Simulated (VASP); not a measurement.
## Geometry relaxation of Hf$_{2}$Pd$_{2}$Se$_{2}$Br$_{2}$O$_{3}$ (part 1 of 5)

- system: Hf$_{2}$Pd$_{2}$Se$_{2}$Br$_{2}$O$_{3}$ (11 atoms in the cell)
- method: Kohn-Sham DFT of a periodic cell, PBE, VASP PAW PBE potentials, recommended, no spin polarisation (VASP 6.6.1)

The structure was built on a prototype by a generator; it need not be a known phase. The run did not end well.

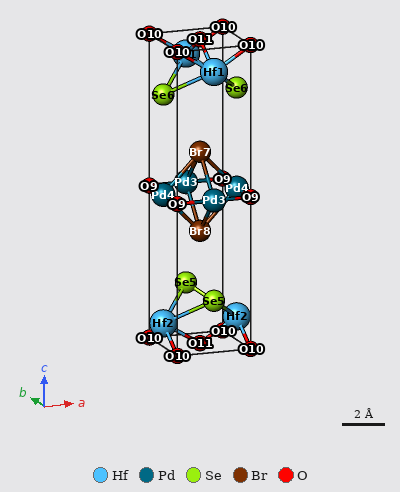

**Figure 1.** The structure as given in the input (ball-and-stick view of the cell of the calculation, seen slightly off an axis; atoms are numbered from 1 in the order of the input).

### What the run reported

```tsv
quantity	value
outcome	not converged
space group (tolerance 0.01 Å)	P-4m2 (115)
electrons treated	84
free energy	−68.2784 eV
Fermi energy	2.207 eV
gap on the k-point mesh	none (metallic)
pressure	−2.31 GPa
final volume	258.41 Å³
largest force (length of the vector) at the end	0.973 eV/Å
final cell	a = 3.840 Å, b = 3.840 Å, c = 17.526 Å, α = 90.00°, β = 90.00°, γ = 90.00°
hardware	2 threads of Intel Xeon (Sapphire Rapids), 64 GiB of memory available, shared host
wall time	6.4 min (CPU time 9.3 min)
peak memory	0.24 GiB
```

The run did not converge. Its last values are not results.

### INCAR
```
  PREC = Normal
  ENCUT = 520
  EDIFF = 1E-4
  ISMEAR = 0
  SIGMA = 0.15
  LREAL = Auto
  LASPH = True
  NELM = 60
  ALGO = Fast
  ISIF = 3
  LWAVE = False
  LCHARG = False
  GGA = PE
  IBRION = 2
  NSW = 24
  EDIFFG = -0.08
  KPAR = 2
```

### KPOINTS
```
regular mesh
0
Gamma
  4 4 1
```

### POSCAR
```
Hf2Pd2Se2Br2O3
1.0
    3.7500000000      0.0000000000      0.0000000000
    0.0000000000      3.7500000000      0.0000000000
    0.0000000000      0.0000000000     15.0000000000
Hf Pd Se Br O
2 2 2 2 3
Direct
    0.5000000000      0.0000000000      0.9230000000
    0.0000000000      0.5000000000      0.0770000000
    0.5000000000      0.0000000000      0.5000000000
    0.0000000000      0.5000000000      0.5000000000
    0.5000000000      0.0000000000      0.1700000000
    0.0000000000      0.5000000000      0.8300000000
    0.5000000000      0.5000000000      0.6300000000
    0.5000000000      0.5000000000      0.3700000000
    0.0000000000      0.0000000000      0.5000000000
    0.0000000000      0.0000000000      0.0000000000
    0.5000000000      0.5000000000      0.0000000000
```

Command:
```bash
cat potpaw_PBE.64/Hf_pv/POTCAR potpaw_PBE.64/Pd/POTCAR potpaw_PBE.64/Se/POTCAR potpaw_PBE.64/Br/POTCAR potpaw_PBE.64/O/POTCAR > POTCAR
mpirun -np 2 vasp_std > vasp.out
```

### OSZICAR
```
N       E                     dE             d eps       ncg     rms          rms(c)
DAV:   1     0.579469485644E+03    0.57947E+03   -0.41874E+04   600   0.155E+03
DAV:   2    -0.254759637337E+02   -0.60495E+03   -0.58679E+03   698   0.356E+02
DAV:   3    -0.767222285151E+02   -0.51246E+02   -0.50636E+02   736   0.948E+01
DAV:   4    -0.779488015600E+02   -0.12266E+01   -0.12212E+01   736   0.150E+01
DAV:   5    -0.779783866417E+02   -0.29585E-01   -0.29564E-01   768   0.222E+00    0.618E+01
RMM:   6    -0.675847472328E+02    0.10394E+02   -0.45230E+01   614   0.224E+01    0.446E+01
RMM:   7    -0.683545183150E+02   -0.76977E+00   -0.17544E+01   679   0.135E+01    0.258E+01
RMM:   8    -0.676121774799E+02    0.74234E+00   -0.28427E+00   612   0.676E+00    0.494E+00
RMM:   9    -0.675804609859E+02    0.31716E-01   -0.51420E-01   686   0.231E+00    0.181E+00
RMM:  10    -0.675769326171E+02    0.35284E-02   -0.12821E-01   669   0.993E-01    0.730E-01
RMM:  11    -0.675777857801E+02   -0.85316E-03   -0.31225E-02   696   0.537E-01    0.395E-01
RMM:  12    -0.675771884149E+02    0.59737E-03   -0.65430E-03   677   0.236E-01    0.260E-01
RMM:  13    -0.675773724409E+02   -0.18403E-03   -0.22377E-03   621   0.139E-01    0.116E-01
RMM:  14    -0.675774261396E+02   -0.53699E-04   -0.84504E-04   515   0.907E-02
   1 F= -.67577426E+02 E0= -.67547262E+02  d E =-.675774E+02
       N       E                     dE             d eps       ncg     rms          rms(c)
DAV:   1    -0.735008871522E+02   -0.59235E+01   -0.14835E+02   608   0.656E+01    0.263E+01
RMM:   2    -0.722491695195E+02    0.12517E+01   -0.18070E+01   612   0.192E+01    0.246E+01
RMM:   3    -0.717221596636E+02    0.52701E+00   -0.72049E+00   612   0.109E+01    0.167E+01
RMM:   4    -0.693322586570E+02    0.23899E+01   -0.59160E+00   655   0.858E+00    0.978E+00
RMM:   5    -0.684656492613E+02    0.86661E+00   -0.83437E-01   608   0.340E+00    0.780E+00
RMM:   6    -0.676372199502E+02    0.82843E+00   -0.25434E+00   716   0.334E+00    0.480E+00
RMM:   7    -0.675653493461E+02    0.71871E-01   -0.92955E-01   768   0.246E+00    0.507E+00
RMM:   8    -0.675695264166E+02   -0.41771E-02   -0.93745E-02   768   0.939E-01    0.491E+00
RMM:   9    -0.675885548418E+02   -0.19028E-01   -0.64329E-02   766   0.606E-01    0.584E+00
RMM:  10    -0.676177831321E+02   -0.29228E-01   -0.45445E-01   883   0.198E+00    0.152E+00
RMM:  11    -0.676103071545E+02    0.74760E-02   -0.51734E-02   728   0.725E-01    0.179E+00
RMM:  12    -0.675853675271E+02    0.24940E-01   -0.14004E-02   610   0.438E-01    0.120E+00
RMM:  13    -0.675671302582E+02    0.18237E-01   -0.28429E-02   714   0.431E-01    0.439E-01
RMM:  14    -0.675672035687E+02   -0.73310E-04   -0.31809E-03   612   0.181E-01    0.502E-01
RMM:  15    -0.675628834170E+02    0.43202E-02   -0.17633E-03   583   0.116E-01    0.446E-01
RMM:  16    -0.675591859539E+02    0.36975E-02   -0.23639E-03   573   0.121E-01    0.389E-01
RMM:  17    -0.675575004292E+02    0.16855E-02   -0.10695E-03   560   0.740E-02    0.326E-01
RMM:  18    -0.675554164705E+02    0.20840E-02   -0.15912E-03   609   0.870E-02    0.189E-01
RMM:  19    -0.675538396341E+02    0.15768E-02   -0.18917E-03   621   0.894E-02    0.737E-02
RMM:  20    -0.675536467012E+02    0.19293E-03   -0.32751E-04   386   0.384E-02    0.590E-02
RMM:  21    -0.675533057705E+02    0.34093E-03   -0.10367E-03   547   0.673E-02    0.715E-02
RMM:  22    -0.675532996860E+02    0.60844E-05   -0.96361E-05   331   0.209E-02
   2 F= -.67553300E+02 E0= -.67511651E+02  d E =0.241265E-01
       N       E                     dE             d eps       ncg     rms          rms(c)
DAV:   1    -0.694961994472E+02   -0.19429E+01   -0.42303E+01   622   0.352E+01    0.134E+01
RMM:   2    -0.683282530275E+02    0.11679E+01   -0.60055E+00   608   0.111E+01    0.627E+00
RMM:   3    -0.679577648594E+02    0.37049E+00   -0.12948E+00   604   0.455E+00    0.280E+00
RMM:   4    -0.678545838497E+02    0.10318E+00   -0.45839E-01   606   0.282E+00    0.153E+00
RMM:   5    -0.678299746417E+02    0.24609E-01   -0.10619E-01   618   0.121E+00    0.991E-01
RMM:   6    -0.678294974736E+02    0.47717E-03   -0.25516E-02   706   0.606E-01    0.622E-01
RMM:   7    -0.678313789121E+02   -0.18814E-02   -0.14500E-02   648   0.482E-01    0.368E-01
RMM:   8    -0.678297527915E+02    0.16261E-02   -0.61944E-03   618   0.292E-01    0.183E-01
RMM:   9    -0.678296516944E+02    0.10110E-03   -0.11262E-03   537   0.137E-01    0.608E-02
RMM:  10    -0.678296833061E+02   -0.31612E-04   -0.24852E-04   381   0.503E-02
   3 F= -.67829683E+02 E0= -.67793294E+02  d E =-.252257E+00
       N       E                     dE             d eps       ncg     rms          rms(c)
DAV:   1    -0.678303978551E+02   -0.74616E-03   -0.17993E-02   696   0.731E-01    0.291E-01
RMM:   2    -0.678298523467E+02    0.54551E-03   -0.21977E-03   604   0.218E-01    0.137E-01
RMM:   3    -0.678298262589E+02    0.26088E-04   -0.60378E-04   472   0.916E-02
   4 F= -.67829826E+02 E0= -.67793477E+02  d E =-.252400E+00
       N       E                     dE             d eps       ncg     rms          rms(c)
DAV:   1    -0.680798162653E+02   -0.24996E+00   -0.80091E+00   610   0.155E+01    0.614E+00
RMM:   2    -0.678338016076E+02    0.24601E+00   -0.94808E-01   605   0.454E+00    0.268E+00
RMM:   3    -0.677853136096E+02    0.48488E-01   -0.20903E-01   607   0.174E+00    0.117E+00
RMM:   4    -0.677721658531E+02    0.13148E-01   -0.87299E-02   610   0.118E+00    0.793E-01
RMM:   5    -0.677671701403E+02    0.49957E-02   -0.18631E-02   619   0.519E-01    0.383E-01
RMM:   6    -0.677672136014E+02   -0.43461E-04   -0.40365E-03   679   0.256E-01    0.211E-01
RMM:   7    -0.677673781963E+02   -0.16459E-03   -0.15112E-03   603   0.170E-01    0.905E-02
RMM:   8    -0.677672876801E+02    0.90516E-04   -0.52325E-04   451   0.937E-02
   5 F= -.67767288E+02 E0= -.67734080E+02  d E =-.189862E+00
       N       E                     dE             d eps       ncg     rms          rms(c)
DAV:   1    -0.681027094053E+02   -0.33533E+00   -0.70459E+00   618   0.145E+01    0.569E+00
RMM:   2    -0.678906163703E+02    0.21209E+00   -0.81364E-01   607   0.424E+00    0.277E+00
RMM:   3    -0.678747985436E+02    0.15818E-01   -0.22398E-01   610   0.174E+00    0.146E+00
RMM:   4    -0.678285320831E+02    0.46266E-01   -0.93523E-02   613   0.121E+00    0.629E-01
RMM:   5    -0.678309352301E+02   -0.24031E-02   -0.28146E-02   617   0.569E-01    0.496E-01
RMM:   6    -0.678302170065E+02    0.71822E-03   -0.80826E-03   657   0.332E-01    0.297E-01
RMM:   7    -0.678293484775E+02    0.86853E-03   -0.11271E-03   573   0.163E-01    0.134E-01
RMM:   8    -0.678293261611E+02    0.22316E-04   -0.95759E-04   468   0.103E-01
   6 F= -.67829326E+02 E0= -.67793182E+02  d E =-.251900E+00
       N       E                     dE             d eps       ncg     rms          rms(c)
DAV:   1    -0.678694984647E+02   -0.40150E-01   -0.68472E+00   600   0.114E+01    0.164E+00
RMM:   2    -0.678920998866E+02   -0.22601E-01   -0.37460E-01   652   0.256E+00    0.133E+00
RMM:   3    -0.678898018343E+02    0.22981E-02   -0.54418E-02   641   0.109E+00    0.956E-01
RMM:   4    -0.678864468265E+02    0.33550E-02   -0.12284E-02   631   0.497E-01    0.654E-01
RMM:   5    -0.678853639905E+02    0.10828E-02   -0.48099E-03   613   0.278E-01    0.196E-01
RMM:   6    -0.678853448619E+02    0.19129E-04   -0.98293E-04   568   0.122E-01
   7 F= -.67885345E+02 E0= -.67847925E+02  d E =-.560187E-01
       N       E                     dE             d eps       ncg     rms          rms(c)
DAV:   1    -0.678885973875E+02   -0.32334E-02   -0.17385E+01   600   0.181E+01    0.263E+00
RMM:   2    -0.679567323040E+02   -0.68135E-01   -0.98716E-01   654   0.415E+00    0.230E+00
RMM:   3    -0.679432971679E+02    0.13435E-01   -0.14750E-01   641   0.180E+00    0.166E+00
RMM:   4    -0.679339522980E+02    0.93449E-02   -0.28521E-02   635   0.778E-01    0.118E+00
RMM:   5    -0.679308657357E+02    0.30866E-02   -0.14304E-02   617   0.462E-01    0.303E-01
RMM:   6    -0.679308384682E+02    0.27267E-04   -0.27304E-03   655   0.199E-01    0.155E-01
RMM:   7    -0.679308043870E+02    0.34081E-04   -0.76883E-04   526   0.104E-01
   8 F= -.67930804E+02 E0= -.67891107E+02  d E =-.101478E+00
       N       E                     dE             d eps       ncg     rms          rms(c)
DAV:   1    -0.679291765759E+02    0.16619E-02   -0.14674E+00   600   0.527E+00    0.781E-01
RMM:   2    -0.679350104651E+02   -0.58339E-02   -0.80794E-02   652   0.120E+00    0.678E-01
RMM:   3    -0.679339208378E+02    0.10896E-02   -0.13051E-02   640   0.535E-01    0.492E-01
RMM:   4    -0.679329377638E+02    0.98307E-03   -0.26676E-03   626   0.249E-01    0.310E-01
RMM:   5    -0.679327677468E+02    0.17002E-03   -0.10788E-03   556   0.130E-01    0.971E-02
RMM:   6    -0.679327629988E+02    0.47479E-05   -0.22082E-04   360   0.617E-02
   9 F= -.67932763E+02 E0= -.67892333E+02  d E =-.103437E+00
       N       E                     dE             d eps       ncg     rms          rms(c)
DAV:   1    -0.681019477076E+02   -0.16918E+00   -0.88582E+00   606   0.130E+01    0.391E+00
RMM:   2    -0.680577255153E+02    0.44222E-01   -0.78371E-01   617   0.384E+00    0.277E+00
RMM:   3    -0.680019182010E+02    0.55807E-01   -0.18505E-01   616   0.172E+00    0.143E+00
RMM:   4    -0.679679379850E+02    0.33980E-01   -0.56963E-02   607   0.969E-01    0.646E-01
RMM:   5    -0.679666650357E+02    0.12729E-02   -0.19473E-02   607   0.510E-01    0.291E-01
RMM:   6    -0.679668662662E+02   -0.20123E-03   -0.40457E-03   694   0.229E-01    0.190E-01
RMM:   7    -0.679667979825E+02    0.68284E-04   -0.10014E-03   535   0.125E-01    0.680E-02
RMM:   8    -0.679667933826E+02    0.45999E-05   -0.17529E-04   349   0.623E-02
  10 F= -.67966793E+02 E0= -.67924023E+02  d E =-.340304E-01
       N       E                     dE             d eps       ncg     rms          rms(c)
DAV:   1    -0.679690219949E+02   -0.22240E-02   -0.12849E-01   616   0.156E+00    0.470E-01
RMM:   2    -0.679687714877E+02    0.25051E-03   -0.12032E-02   616   0.471E-01    0.405E-01
RMM:   3    -0.679675749257E+02    0.11966E-02   -0.32044E-03   572   0.228E-01    0.224E-01
RMM:   4    -0.679670327460E+02    0.54218E-03   -0.98721E-04   494   0.140E-01    0.828E-02
RMM:   5    -0.679670234856E+02    0.92604E-05   -0.29615E-04   400   0.656E-02
  11 F= -.67967023E+02 E0= -.67924008E+02  d E =-.342605E-01
       N       E                     dE             d eps       ncg     rms          rms(c)
DAV:   1    -0.679931665330E+02   -0.26134E-01   -0.59629E+00   600   0.866E+00    0.180E+00
RMM:   2    -0.679984961016E+02   -0.53296E-02   -0.19714E-01   602   0.152E+00    0.105E+00
RMM:   3    -0.680069279701E+02   -0.84319E-02   -0.51651E-02   603   0.835E-01    0.112E+00
RMM:   4    -0.679922212775E+02    0.14707E-01   -0.16574E-02   621   0.477E-01    0.276E-01
RMM:   5    -0.679928347769E+02   -0.61350E-03   -0.50542E-03   614   0.286E-01    0.144E-01
RMM:   6    -0.679928030313E+02    0.31746E-04   -0.12075E-03   547   0.129E-01    0.718E-02
RMM:   7    -0.679928118989E+02   -0.88676E-05   -0.31859E-04   408   0.593E-02
  12 F= -.67992812E+02 E0= -.67949622E+02  d E =-.257884E-01
       N       E                     dE             d eps       ncg     rms          rms(c)
DAV:   1    -0.679934840189E+02   -0.68099E-03   -0.10154E-01   660   0.113E+00    0.229E-01
RMM:   2    -0.679935779365E+02   -0.93918E-04   -0.33484E-03   547   0.197E-01    0.135E-01
RMM:   3    -0.679937410062E+02   -0.16307E-03   -0.90927E-04   487   0.110E-01    0.163E-01
RMM:   4    -0.679934566450E+02    0.28436E-03   -0.32757E-04   427   0.689E-02    0.344E-02
RMM:   5    -0.679934867481E+02   -0.30103E-04   -0.73247E-05   333   0.387E-02
  13 F= -.67993487E+02 E0= -.67950292E+02  d E =-.264633E-01
       N       E                     dE             d eps       ncg     rms          rms(c)
DAV:   1    -0.679929157675E+02    0.54088E-03   -0.40165E-01   600   0.225E+00    0.470E-01
RMM:   2    -0.679933408650E+02   -0.42510E-03   -0.13241E-02   602   0.397E-01    0.287E-01
RMM:   3    -0.679939519544E+02   -0.61109E-03   -0.36464E-03   526   0.223E-01    0.330E-01
RMM:   4    -0.679927819091E+02    0.11700E-02   -0.12278E-03   535   0.136E-01    0.662E-02
RMM:   5    -0.679928840143E+02   -0.10211E-03   -0.29430E-04   402   0.738E-02    0.350E-02
RMM:   6    -0.679928845928E+02   -0.57844E-06   -0.66354E-05   338   0.321E-02
  14 F= -.67992885E+02 E0= -.67949663E+02  d E =-.258611E-01
       N       E                     dE             d eps       ncg     rms          rms(c)
DAV:   1    -0.679935263354E+02   -0.64232E-03   -0.13578E-01   600   0.131E+00    0.276E-01
RMM:   2    -0.679936499308E+02   -0.12360E-03   -0.43528E-03   571   0.229E-01    0.168E-01
RMM:   3    -0.679938627614E+02   -0.21283E-03   -0.12185E-03   502   0.129E-01    0.199E-01
RMM:   4    -0.679934389772E+02    0.42378E-03   -0.41063E-04   450   0.827E-02    0.386E-02
RMM:   5    -0.679934775434E+02   -0.38566E-04   -0.89070E-05   315   0.442E-02
  15 F= -.67993478E+02 E0= -.67950293E+02  d E =-.264541E-01
       N       E                     dE             d eps       ncg     rms          rms(c)
DAV:   1    -0.679935516106E+02   -0.11263E-03   -0.11786E-02   630   0.387E-01    0.784E-02
RMM:   2    -0.679935689599E+02   -0.17349E-04   -0.41828E-04   366   0.698E-02
  16 F= -.67993569E+02 E0= -.67950326E+02  d E =-.265455E-01
       N       E                     dE             d eps       ncg     rms          rms(c)
DAV:   1    -0.680299419533E+02   -0.36390E-01   -0.31958E+00   600   0.719E+00    0.144E+00
RMM:   2    -0.680461550660E+02   -0.16213E-01   -0.19111E-01   626   0.188E+00    0.185E+00
RMM:   3    -0.680061570444E+02    0.39998E-01   -0.45083E-02   614   0.885E-01    0.471E-01
RMM:   4    -0.680039223417E+02    0.22347E-02   -0.79847E-03   602   0.393E-01    0.270E-01
RMM:   5    -0.680033202680E+02    0.60207E-03   -0.35022E-03   606   0.205E-01    0.115E-01
RMM:   6    -0.680033660653E+02   -0.45797E-04   -0.99243E-04   568   0.108E-01
  17 F= -.68003366E+02 E0= -.67959945E+02  d E =-.979711E-02
       N       E                     dE             d eps       ncg     rms          rms(c)
DAV:   1    -0.682684291584E+02   -0.26511E+00   -0.29128E+01   600   0.218E+01    0.401E+00
RMM:   2    -0.681957679730E+02    0.72661E-01   -0.14139E+00   620   0.536E+00    0.328E+00
RMM:   3    -0.680749516161E+02    0.12082E+00   -0.27415E-01   625   0.223E+00    0.144E+00
RMM:   4    -0.680420683634E+02    0.32883E-01   -0.62330E-02   611   0.102E+00    0.852E-01
RMM:   5    -0.680375879024E+02    0.44805E-02   -0.24615E-02   620   0.553E-01    0.358E-01
RMM:   6    -0.680375774464E+02    0.10456E-04   -0.95959E-03   663   0.331E-01    0.222E-01
RMM:   7    -0.680377151795E+02   -0.13773E-03   -0.21752E-03   659   0.169E-01    0.109E-01
RMM:   8    -0.680376540710E+02    0.61109E-04   -0.50260E-04   465   0.925E-02
  18 F= -.68037654E+02 E0= -.67993354E+02  d E =-.440851E-01
       N       E                     dE             d eps       ncg     rms          rms(c)
DAV:   1    -0.689398944776E+02   -0.90218E+00   -0.11810E+02   600   0.440E+01    0.788E+00
RMM:   2    -0.684967627689E+02    0.44313E+00   -0.51412E+00   628   0.105E+01    0.486E+00
RMM:   3    -0.682127834432E+02    0.28398E+00   -0.81966E-01   629   0.401E+00    0.232E+00
RMM:   4    -0.681291531109E+02    0.83630E-01   -0.20720E-01   623   0.179E+00    0.174E+00
RMM:   5    -0.681148687077E+02    0.14284E-01   -0.10738E-01   620   0.113E+00    0.932E-01
RMM:   6    -0.681124868471E+02    0.23819E-02   -0.53175E-02   628   0.793E-01    0.556E-01
RMM:   7    -0.681101400132E+02    0.23468E-02   -0.88013E-03   684   0.342E-01    0.387E-01
RMM:   8    -0.681101417951E+02   -0.17820E-05   -0.21118E-03   664   0.161E-01    0.198E-01
RMM:   9    -0.681102740838E+02   -0.13229E-03   -0.68642E-04   504   0.920E-02    0.841E-02
RMM:  10    -0.681102191855E+02    0.54898E-04   -0.33051E-04   406   0.634E-02
  19 F= -.68110219E+02 E0= -.68065430E+02  d E =-.116650E+00
       N       E                     dE             d eps       ncg     rms          rms(c)
DAV:   1    -0.707051257708E+02   -0.25949E+01   -0.48285E+02   600   0.893E+01    0.160E+01
RMM:   2    -0.692096938360E+02    0.14954E+01   -0.18498E+01   628   0.203E+01    0.805E+00
RMM:   3    -0.684883629692E+02    0.72133E+00   -0.22429E+00   631   0.718E+00    0.429E+00
RMM:   4    -0.683539799897E+02    0.13438E+00   -0.72233E-01   640   0.336E+00    0.395E+00
RMM:   5    -0.682747172172E+02    0.79263E-01   -0.39174E-01   613   0.220E+00    0.166E+00
RMM:   6    -0.682505665296E+02    0.24151E-01   -0.14134E-01   625   0.133E+00    0.848E-01
RMM:   7    -0.682521413736E+02   -0.15748E-02   -0.53523E-02   684   0.766E-01    0.539E-01
RMM:   8    -0.682525870662E+02   -0.44569E-03   -0.88336E-03   647   0.337E-01    0.268E-01
RMM:   9    -0.682525427477E+02    0.44319E-04   -0.32254E-03   626   0.214E-01    0.102E-01
RMM:  10    -0.682525587600E+02   -0.16012E-04   -0.12725E-03   577   0.111E-01    0.679E-02
RMM:  11    -0.682525743408E+02   -0.15581E-04   -0.39890E-04   431   0.658E-02
  20 F= -.68252574E+02 E0= -.68207453E+02  d E =-.259005E+00
       N       E                     dE             d eps       ncg     rms          rms(c)
DAV:   1    -0.721740958793E+02   -0.39215E+01   -0.19892E+03   600   0.177E+02    0.468E+01
RMM:   2    -0.764962704001E+02   -0.43222E+01   -0.92552E+01   613   0.404E+01    0.298E+01
RMM:   3    -0.975339643792E+02   -0.21038E+02   -0.31416E+01   620   0.228E+01    0.231E+01
RMM:   4    -0.736469260547E+02    0.23887E+02   -0.61792E+00   630   0.998E+00    0.171E+01
RMM:   5    -0.700404560085E+02    0.36065E+01   -0.52470E+00   620   0.629E+00    0.177E+01
RMM:   6    -0.683125665727E+02    0.17279E+01   -0.17114E+00   629   0.428E+00    0.128E+01
RMM:   7    -0.678417430448E+02    0.47082E+00   -0.21244E+00   712   0.345E+00    0.111E+01
RMM:   8    -0.678144359032E+02    0.27307E-01   -0.22674E-01   661   0.170E+00    0.970E+00
RMM:   9    -0.675680649473E+02    0.24637E+00   -0.15377E+00   846   0.373E+00    0.562E+00
```
